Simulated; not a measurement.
**Th₁₈B: geometry relaxation (part 2 of 2)**

Continued. System: Th₁₈B (slab, 19 atoms in the cell). Method: DFT PBE, scalar-relativistic, plane waves, PAW, no spin polarisation; cutoff 420 eV, 1×3×1 k-mesh, Fermi–Dirac smearing of 0.05 eV. The input holds or restrains some coordinates. It belongs to a series of runs on one base structure; here: start relaxed.

Geometry of the input (Å; fractional positions):
```
15.2400  0.0000  0.0000
0.0000  7.1842  0.0000
0.0000  0.0000  14.5921
Th 0.0000  0.0000  0.0685
Th 0.3333  0.0000  0.0685
Th 0.6667  0.0000  0.0685
Th 0.0000  0.5000  0.0685
Th 0.3333  0.5000  0.0685
Th 0.6667  0.5000  0.0685
Th 0.1667  0.2500  0.1916
Th 0.5000  0.2500  0.1916
Th 0.8333  0.2500  0.1916
Th 0.1667  0.7500  0.1916
Th 0.5000  0.7500  0.1916
Th 0.8333  0.7500  0.1916
Th 0.0000  0.0000  0.3147
Th 0.3333  0.0000  0.3147
Th 0.6667  0.0000  0.3147
Th 0.0000  0.5000  0.3147
Th 0.3333  0.5000  0.3147
Th 0.6667  0.5000  0.3147
B  0.8935  0.1555  0.4682
```

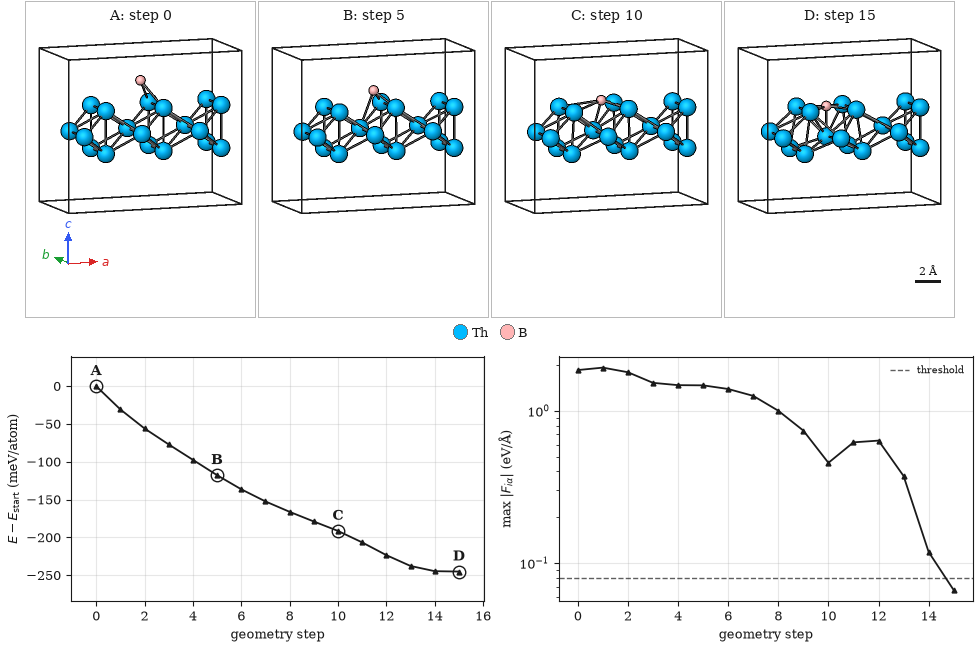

Fig. 1: Frames of the restrained relaxation (ball-and-stick view of the cell of the calculation, with the vacuum cut short (origin shifted), seen slightly off an axis) above the curves, on which the letters mark them (the first geometry is step 0 here and step 1 in the log).

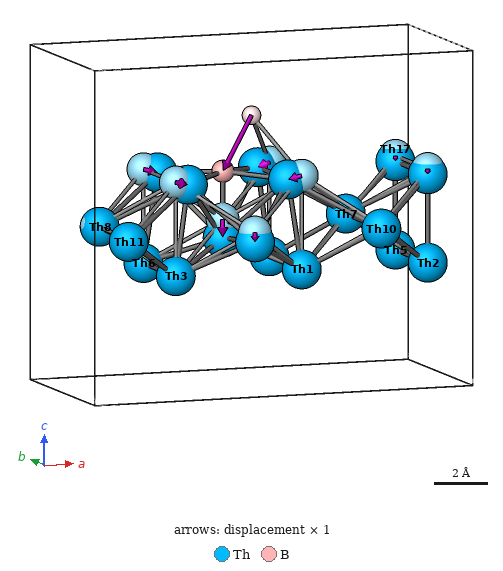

Fig. 2: Start (faint) and end (solid) with the displacements as pink arrows, at true length (ball-and-stick view of the cell of the calculation, with the vacuum cut short (origin shifted), seen slightly off an axis). After 15 geometry steps the energy has fallen by 245 meV per atom. The largest force component left free by the constraints goes from 1.9 to 0.066 eV/Å. B19 moves most: 2.46 Å. By element the largest moves are B 2.46 Å, Th 0.70 Å. The cell stays as it was. Distances before and after: Th18–B19 4.806 → 2.637 Å, Th9–B19 4.194 → 2.549 Å, Th15–B19 4.269 → 2.635 Å, Th16–B19 3.711 → 2.635 Å. New near contacts form: Th15–B19 (4.27 → 2.64 Å), Th16–B19 (3.71 → 2.63 Å), Th18–B19 (4.81 → 2.64 Å), Th9–B19 (4.19 → 2.55 Å). Among the angles that change: Th13–B19–Th16 63.8° → 79.6°. (Atoms are counted from 1 in the order of the input.)

```
Free energy (F): -238345.186100 eV
Harris-Foulkes:  -238345.186100 eV  (|F-HF|=6.55e-9)
Internal energy: -238344.977913 eV  (E = F + TS)
E sigma→0 (E₀):  -238345.082006 eV
Entropy (-TS):   -0.208188 eV (-10.957 meV/atom)
[...]
Fermi energy:    3.946878 eV
--- Per-component energies (eV) ---
  E_band       = -2576.376491
  E_kinetic    = 4048.727229
  E_local      = -46660.626782  (includes V_loc(G=0)·N_el)
  E_nonlocal   = 2863.087740
  E_hartree    = 20596.410628
  E_xc         = -6991.902179
  E_vxc        = -3184.354472  (∫ρ·V_xc dr)
  E_paw        = -216953.245605  (= ΣΔE_a)
  E_vpaw       = -836.034201  (= ΣTr[D̂ρ^β])
  E_aug_tail   = -0.000011  (compensation charges beyond the density's cutoff)
  E_ewald      = 4752.571068
  E_smearing   = -0.208188  (= −TS)
  E_closure    = 0.000000  (closes the sum)
  Σ components = -238345.186100   (vs F -238345.186100, Δ=0.00e0)
--- Forces (eV/Å), atoms counted from 1 ---
  atom   1  Th     0.54854143    -0.18724824    -0.05461114
  atom   2  Th     0.00780220     0.24959796     0.10081583
  atom   3  Th    -0.55219934    -0.19480677    -0.03784517
  atom   4  Th     0.54759147     0.17950987    -0.06718826
  atom   5  Th     0.00190953    -0.25621824     0.11002405
  atom   6  Th    -0.54888590     0.18425112    -0.05061414
  atom   7  Th     0.00351853     0.01383481     0.02778465
  atom   8  Th    -0.01032669    -0.00926650     0.03424487
  atom   9  Th     0.01240079     0.00521480     0.04792532
  atom  10  Th    -0.00576758    -0.01068004    -0.00814767
  atom  11  Th     0.01207285     0.01437308    -0.02554281
  atom  12  Th    -0.00213091    -0.00065350    -0.03468328
  atom  13  Th    -0.01361730     0.01604978    -0.02676589
  atom  14  Th    -0.00939942     0.03401099    -0.00344649
  atom  15  Th     0.00420128     0.00255308    -0.03458398
  atom  16  Th    -0.00746362    -0.00095745    -0.01324119
  atom  17  Th     0.01290776    -0.03686487    -0.01070958
  atom  18  Th     0.00843316    -0.00158883    -0.01985132
  atom  19  B     -0.00962204    -0.00111034     0.06635998
  max |Σ_I F_I| component: 7.62e-5 eV/Å
--- Relaxed structure (16 steps of the walk, 16 accepted, 0 SCFs on fresh bases) ---
  F+E_penalty+E_count = -238345.18610006 eV   max|allowed force component| = 6.636e-2 eV/Å
  atoms:
    - { symbol: Th, position: [0.0, 0.0, 0.0685302] }
    - { symbol: Th, position: [0.3333333, 0.0, 0.0685302] }
    - { symbol: Th, position: [0.6666667, 0.0, 0.0685302] }
    - { symbol: Th, position: [0.0, 0.5, 0.0685302] }
    - { symbol: Th, position: [0.3333333, 0.5, 0.0685302] }
    - { symbol: Th, position: [0.6666667, 0.5, 0.0685302] }
    - { symbol: Th, position: [0.15913391468692117, 0.24920114841250085, 0.18956688780718742] }
    - { symbol: Th, position: [0.5077349030324673, 0.24992871338325046, 0.18967402661801583] }
    - { symbol: Th, position: [0.833297871787888, 0.24934135724537965, 0.14342524370262025] }
    - { symbol: Th, position: [0.1676991867669338, 0.7498935815125635, 0.18426007845828515] }
    - { symbol: Th, position: [0.4989543093976076, 0.7493678439869521, 0.18474833148417713] }
    - { symbol: Th, position: [0.8333655720677331, 0.7494718733377376, 0.16584073540140526] }
    - { symbol: Th, position: [-0.03404177528149454, 0.013752880269873457, 0.3059185673523288] }
    - { symbol: Th, position: [0.3334350376112595, 0.0016031728856975677, 0.3006196217389485] }
    - { symbol: Th, position: [0.7011343590479643, 0.014507303861387582, 0.30608912411036054] }
    - { symbol: Th, position: [-0.033866548698774764, 0.48309779877016495, 0.3056001760767339] }
    - { symbol: Th, position: [0.3329319014692753, 0.49744665232640645, 0.3007293729989871] }
    - { symbol: Th, position: [0.701116381220667, 0.4833850580056754, 0.30592926241084256] }
    - { symbol: B, position: [0.8336988812834579, 0.24877202560777145, 0.31813465288475185] }
```

Trajectory as extended XYZ (Å, eV, eV/Å), 5 of the 16 frames kept, from step=1 to step=16:
```
19
Lattice="15.2400 0.0000 0.0000 0.0000 7.1842 0.0000 0.0000 0.0000 14.5921" Properties=species:S:1:pos:R:3:forces:R:3 step=1 energy=-238340.52892
Th    0.0000    0.0000    1.0000   -0.0507  -0.0608   0.5992
Th    5.0800    0.0000    1.0000    0.0160  -0.0270   0.7117
Th   10.1600    0.0000    1.0000    0.0696  -0.0779   0.6785
Th    0.0000    3.5921    1.0000   -0.0576   0.0274   0.6772
Th    5.0800    3.5921    1.0000    0.0201   0.0292   0.6423
Th   10.1600    3.5921    1.0000    0.0626   0.0594   0.7618
Th    2.5400    1.7961    2.7961    0.1032   0.0217   0.0050
Th    7.6200    1.7961    2.7961   -0.0441   0.0151  -0.0206
Th   12.7000    1.7961    2.7961   -0.1134   0.0968   0.0569
Th    2.5400    5.3882    2.7961    0.0994  -0.0440   0.0050
Th    7.6200    5.3882    2.7961    0.0118  -0.0400   0.0245
Th   12.7000    5.3882    2.7961   -0.0989  -0.1075  -0.1739
Th    0.0000    0.0000    4.5921   -0.4846   0.4824   0.4966
Th    5.0800    0.0000    4.5921   -0.0104  -0.0156  -0.6790
Th   10.1600    0.0000    4.5921    0.1735   0.1350  -0.4403
Th    0.0000    3.5921    4.5921   -0.2226  -0.4219  -0.0864
Th    5.0800    3.5921    4.5921   -0.0239   0.0125  -0.7804
Th   10.1600    3.5921    4.5921    0.0310  -0.0797  -0.6173
B    13.6176    1.1173    6.8321    0.5195  -0.0056  -1.8539
19
Lattice="15.2400 0.0000 0.0000 0.0000 7.1842 0.0000 0.0000 0.0000 14.5921" Properties=species:S:1:pos:R:3:forces:R:3 step=5 energy=-238342.37899
Th    0.0000    0.0000    1.0000   -0.0565  -0.0456   0.6601
Th    5.0800    0.0000    1.0000   -0.0032  -0.0543   0.2797
Th   10.1600    0.0000    1.0000   -0.0006  -0.1342   0.4176
Th    0.0000    3.5921    1.0000   -0.0340   0.0034   0.6058
Th    5.0800    3.5921    1.0000    0.0332   0.0406   0.2018
Th   10.1600    3.5921    1.0000    0.0076   0.0842   0.3561
Th    2.5476    1.7877    2.7795   -0.0187  -0.0469  -0.0754
Th    7.6200    1.7971    2.7581    0.0334  -0.0099  -0.1208
Th   12.6690    1.8009    2.7926   -0.0302  -0.0895   0.0165
Th    2.5378    5.3748    2.7826   -0.0202  -0.0101  -0.0674
Th    7.6310    5.3811    2.7706    0.0097   0.0015  -0.1340
Th   12.6909    5.3626    2.7267    0.0116  -0.0116  -0.1968
Th   -0.0746    0.0369    4.6343    0.1762  -0.2605  -0.2248
Th    5.0817   -0.0046    4.4351   -0.0034  -0.0046  -0.1471
Th   10.2181    0.0320    4.4887    0.1299   0.0417  -0.1027
Th   -0.0960    3.4568    4.6094   -0.2893  -0.3622   0.2186
Th    5.0731    3.5903    4.4253   -0.0024  -0.0158  -0.1171
Th   10.1725    3.5802    4.4531    0.0548  -0.0031  -0.0983
B    13.7411    1.2978    6.1069    0.0022   0.8769  -1.4754
19
Lattice="15.2400 0.0000 0.0000 0.0000 7.1842 0.0000 0.0000 0.0000 14.5921" Properties=species:S:1:pos:R:3:forces:R:3 step=9 energy=-238343.68531
Th    0.0000    0.0000    1.0000   -0.0011  -0.0167   0.4991
Th    5.0800    0.0000    1.0000    0.0166  -0.0939   0.1059
Th   10.1600    0.0000    1.0000   -0.0378  -0.1544   0.3124
Th    0.0000    3.5921    1.0000   -0.0219  -0.0188   0.5909
Th    5.0800    3.5921    1.0000    0.0377   0.0484   0.0948
Th   10.1600    3.5921    1.0000   -0.0089   0.1279   0.2664
Th    2.5493    1.7745    2.7383   -0.0264  -0.0093  -0.0824
Th    7.6407    1.7913    2.7274    0.0544  -0.0095  -0.0415
Th   12.6850    1.7637    2.8124    0.0258  -0.0077  -0.1581
Th    2.5404    5.3667    2.7532    0.0184  -0.0149  -0.0798
Th    7.6304    5.3874    2.7148   -0.0024   0.0099  -0.0985
Th   12.6926    5.3600    2.6423    0.0170   0.0091  -0.1530
Th   -0.0208   -0.0541    4.5771    0.0035  -0.0224  -0.0677
Th    5.0738   -0.0109    4.4074   -0.0156  -0.0121  -0.0333
Th   10.2665    0.0242    4.4621    0.1261  -0.0124  -0.0052
Th   -0.1213    3.4042    4.6336    0.0922   0.0603  -0.1237
Th    5.0831    3.5834    4.4023    0.0147  -0.0125  -0.0354
Th   10.2208    3.5707    4.4444    0.1383  -0.0494   0.0068
B    13.5915    1.5983    5.4248   -0.4301   0.1778  -1.0016
19
Lattice="15.2400 0.0000 0.0000 0.0000 7.1842 0.0000 0.0000 0.0000 14.5921" Properties=species:S:1:pos:R:3:forces:R:3 step=12 energy=-238344.45356
Th    0.0000    0.0000    1.0000    0.1729  -0.1285   0.2354
Th    5.0800    0.0000    1.0000    0.0435   0.0290   0.0794
Th   10.1600    0.0000    1.0000   -0.1421  -0.2136   0.1841
Th    0.0000    3.5921    1.0000    0.1544   0.0988   0.2523
Th    5.0800    3.5921    1.0000    0.0537  -0.0712   0.0812
Th   10.1600    3.5921    1.0000   -0.1208   0.2036   0.1351
Th    2.5217    1.7756    2.7078   -0.0232  -0.0032  -0.0330
Th    7.6800    1.7885    2.7228    0.0310   0.0016   0.0220
Th   12.7028    1.7789    2.4879    0.0000  -0.0204  -0.5349
Th    2.5559    5.3665    2.6920    0.0357   0.0084  -0.0823
Th    7.6481    5.3854    2.6969   -0.0157  -0.0090  -0.0093
Th   12.7137    5.3686    2.5555    0.0385   0.0150  -0.0252
Th   -0.1495    0.0211    4.5056   -0.2083  -0.0489  -0.0304
Th    5.0709   -0.0142    4.3939    0.0058   0.0029  -0.0124
Th   10.4592    0.0648    4.4636    0.3461   0.1165   0.0419
Th   -0.2038    3.3775    4.5240   -0.1152   0.1387  -0.0251
Th    5.0874    3.5717    4.3905    0.0072  -0.0157  -0.0043
Th   10.4072    3.5093    4.4457    0.3579  -0.1471   0.0394
B    13.1901    1.6580    4.9969   -0.6209   0.0437  -0.3190
19
Lattice="15.2400 0.0000 0.0000 0.0000 7.1842 0.0000 0.0000 0.0000 14.5921" Properties=species:S:1:pos:R:3:forces:R:3 step=16 energy=-238345.18610
Th    0.0000    0.0000    1.0000    0.5485  -0.1872  -0.0546
Th    5.0800    0.0000    1.0000    0.0078   0.2496   0.1008
Th   10.1600    0.0000    1.0000   -0.5522  -0.1948  -0.0378
Th    0.0000    3.5921    1.0000    0.5476   0.1795  -0.0672
Th    5.0800    3.5921    1.0000    0.0019  -0.2562   0.1100
Th   10.1600    3.5921    1.0000   -0.5489   0.1843  -0.0506
Th    2.4252    1.7903    2.7662    0.0035   0.0138   0.0278
Th    7.7379    1.7955    2.7677   -0.0103  -0.0093   0.0342
Th   12.6995    1.7913    2.0929    0.0124   0.0052   0.0479
Th    2.5557    5.3874    2.6887   -0.0058  -0.0107  -0.0081
Th    7.6041    5.3836    2.6959    0.0121   0.0144  -0.0255
Th   12.7005    5.3844    2.4200   -0.0021  -0.0007  -0.0347
Th   -0.5188    0.0988    4.4640   -0.0136   0.0160  -0.0268
Th    5.0816    0.0115    4.3867   -0.0094   0.0340  -0.0034
Th   10.6853    0.1042    4.4665    0.0042   0.0026  -0.0346
Th   -0.5161    3.4707    4.4593   -0.0075  -0.0010  -0.0132
Th    5.0739    3.5738    4.3883    0.0129  -0.0369  -0.0107
Th   10.6850    3.4727    4.4642    0.0084  -0.0016  -0.0199
B    12.7056    1.7872    4.6423   -0.0096  -0.0011   0.0664
```

Summary:

| quantity | value |
| --- | --- |
| outcome | converged under the restraints of the input |
| electrons treated | 219 |
| free energy | −238345.1861 eV |
| Fermi energy | 3.947 eV |
| final volume | 1597.65 Å³ |
| largest force (length of the vector) at the end, held atoms and coordinates included | 0.587 eV/Å |
| wall time | 99 s (CPU time 6.1 min) |
| peak memory | 2.4 GiB |

Notes:

Spin–orbit coupling is left out, which matters for Th.

Hardware used: 4 threads of Intel Xeon 6975P-C (Granite Rapids). The host was shared, and the program was a development build.
